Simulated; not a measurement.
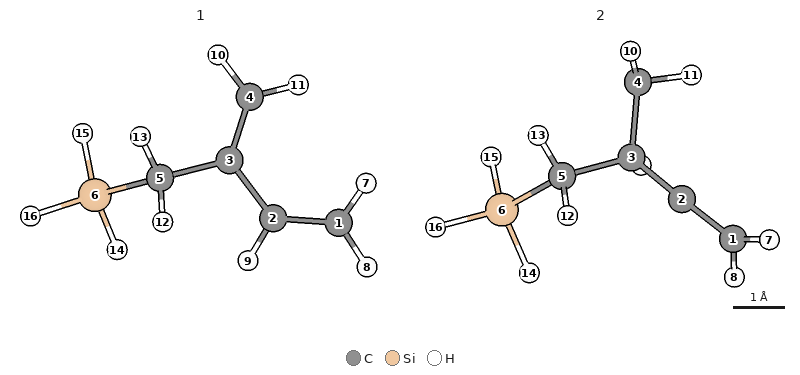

Two geometries of C5H10Si, drawn at one scale. One is the start of a relaxation, the other its converged end. Style: ball-and-stick. Shown face on.

Level of theory: RHF/def2-SVP. Set-up: no spin polarisation; force threshold 0.02 eV/Å; at most 50 steps.

Which one is relaxed?

Structure 1 is the relaxed one. The run was meant to prepare an end point of a later path (hydrogen shift) calculation, from a guessed geometry; whether the relaxed structure still is that end point isn't judged here. H9 moves most after the best rigid fit: 1.92 Å. Largest moves by element: H 1.92 Å, C 0.53 Å, Si 0.32 Å. Near-neighbour distances that change, for instance: C3–H9 1.090 → 2.192 Å, C2–H9 1.497 → 1.087 Å, C3–C4 1.541 → 1.329 Å, C2–C3 1.297 → 1.487 Å. Bonds break, among them: C3–H9 (1.09 → 2.19 Å). Bond angles that change, for instance: C1–C2–C3 178.2° → 125.6°, C3–C4–H11 105.8° → 121.5°, C4–C3–C5 112.8° → 122.2°. After 31 geometry steps the energy has fallen by 160.0 kcal/mol. Largest force component: 6.3 eV/Å at the start, 0.016 eV/Å at the end. Cost: 44 s on 2 threads of AMD EPYC 9R45 96-Core Processor (Zen 5), with other jobs on the host, peak memory 0.38 GiB.

Limits of the set-up: Hartree-Fock leaves out electron correlation.
